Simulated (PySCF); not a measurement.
**NMR shielding calculation, with input and output: BF₃**

BF₃, SMILES FB(F)F, computed with PBE0/pcSseg-1 GIAO NMR shielding, X2C with spin-orbit coupling, screened-nuclear two-electron part, Gaussian nuclei, gas phase (PySCF 2.14.0).

The geometry comes from this level: GFN2-xTB. Figures and captions count atoms from 1; the log counts them from 0 in places.

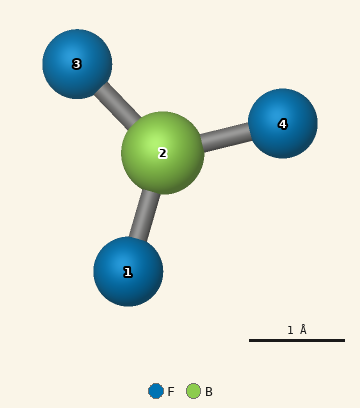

Figure 1. The structure (ball-and-stick view, seen on its broad side; atoms are numbered from 1 in the order of the input). Bond lengths as drawn: B–F 1.30 Å.

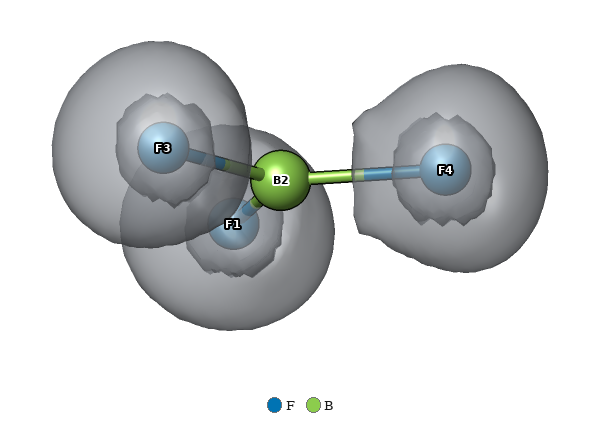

Figure 2. Isosurface of the electron localisation function at 0.75 (grey), seen from the side. Only the valence region is drawn (cores and ρ < 0.01 e/Å³ removed). Values along the shortest contacts: B–F (1.30 Å): the ELF peaks at about 0.85 between the atoms, which marks a shared but strongly polarised pair.

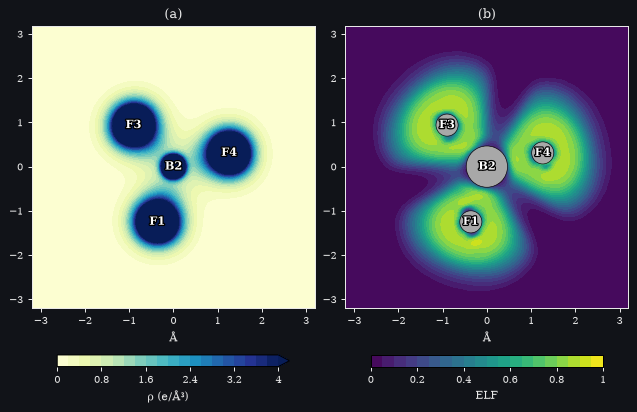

Figure 3. (a) electron density; (b) electron localisation function on the molecular plane. Grey discs, where drawn, cover atomic cores. Atoms in the plane: F and B.

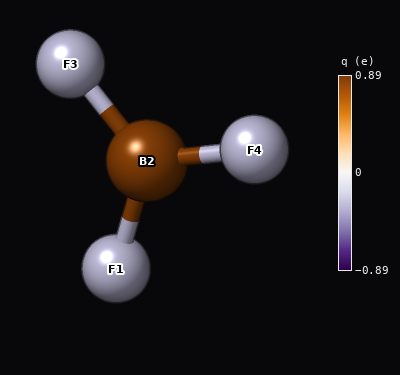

Figure 4. Mulliken charges, as the colour of each atom (ball-and-stick view, seen at an oblique angle; atoms are numbered from 1 in the order of the input). By element: F −0.28 and B +0.85 e.

The input that produced these results follows, with the program's output.

**The input**
```
{"job": {"xc": "PBE0", "basis": {"default": "pcSseg-1"}, "rel": "so", "kind": "hnmr"}, "charge": 0, "multiplicity": 1}
F     -1.105591    -0.560885     0.700206
B      0.002599     0.001294     0.316704
F      1.144974    -0.474101     0.716906
F     -0.031747     1.038466    -0.467115
```

The first line tells a small driver script what to run in PySCF; the rest is the geometry in Å.

Command:
```bash
OMP_NUM_THREADS=1 python <driver script> task.json out
```

**Log**
```
spin-free SCF
coarse grid: 4344 points
cycle   1  E = -324.3858982403  dE =  5.020e-01  |g| = 7.170e-01  |ddm| = 1.698e+00
cycle   2  E = -324.3344682845  dE =  5.143e-02  |g| = 9.624e-01  |ddm| = 6.600e-01
cycle   3  E = -324.4631977831  dE = -1.287e-01  |g| = 1.352e-02  |ddm| = 3.668e-01
cycle   4  E = -324.4632233199  dE = -2.554e-05  |g| = 4.535e-03  |ddm| = 9.577e-03
cycle   5  E = -324.4632264525  dE = -3.133e-06  |g| = 4.751e-04  |ddm| = 2.833e-03
final grid: 46024 points
cycle   6  E = -324.5018417552  dE = -6.225e-05  |g| = 1.967e-03  |ddm| = 1.283e-02
cycle   7  E = -324.5018418684  dE = -1.132e-07  |g| = 1.647e-03  |ddm| = 1.394e-03
cycle   8  E = -324.5018421893  dE = -3.209e-07  |g| = 5.014e-04  |ddm| = 7.672e-04
cycle   9  E = -324.5018422242  dE = -3.483e-08  |g| = 8.216e-05  |ddm| = 2.187e-04
cycle  10  E = -324.5018422250  dE = -8.022e-10  |g| = 2.968e-05  |ddm| = 4.079e-05
converged SCF energy = -324.5018422250
two-component SCF
cycle   1  E = -324.5018361731  dE = -3.245e+02  |FDS-SDF| = 1.321e-02
cycle   2  E = -324.5018584254  dE = -2.225e-05  |FDS-SDF| = 1.410e-03
cycle   3  E = -324.5018591850  dE = -7.596e-07  |FDS-SDF| = 1.874e-04
cycle   4  E = -324.5018592079  dE = -2.294e-08  |FDS-SDF| = 8.505e-05
converged, E = -324.5018592079

Field gradients (au) and densities at the nuclei (bohr^-3)
atom        Vxx        Vyy        Vzz        centre      nuclear mean
  0 F     -0.2534    -1.1969     1.4503        407.041        407.040
  1 B     -0.1507    -0.1507     0.3014         64.480         64.480
  2 F     -0.2536    -1.1968     1.4504        407.041        407.040
  3 F     -0.2538    -1.1968     1.4506        407.041        407.040

Core orbital energies (eV)
atom   shell        mean    spread

Shielding tensors (ppm)
atom      isotropic    diamagn.    paramagn.     s11        s22        s33       span
  0 F       303.74      466.54     -162.80     173.04     362.51     375.67     202.63
  1 B        89.94      194.81     -104.88      80.54      94.63      94.65      14.11
  2 F       303.76      466.53     -162.77     173.06     362.53     375.68     202.61
  3 F       303.78      466.87     -163.09     173.09     362.56     375.69     202.60
```

**Key numbers**

```json
{"quantity": "outcome", "value": "converged"}
{"quantity": "total energy", "value": "−324.501859 hartree"}
{"quantity": "HOMO", "value": "−12.18 eV"}
{"quantity": "LUMO", "value": "0.91 eV"}
{"quantity": "dipole moment", "value": "0.00 D"}
{"quantity": "isotropic shielding, F", "value": "303.7 ppm"}
{"quantity": "isotropic shielding, B", "value": "89.9 ppm"}
{"quantity": "hardware", "value": "1 CPU thread, shared host"}
{"quantity": "wall time", "value": "6 s"}
{"quantity": "peak memory", "value": "0.42 GiB"}
```

Hardware used: one thread of Arm Neoverse V1. The machine was shared with other jobs.
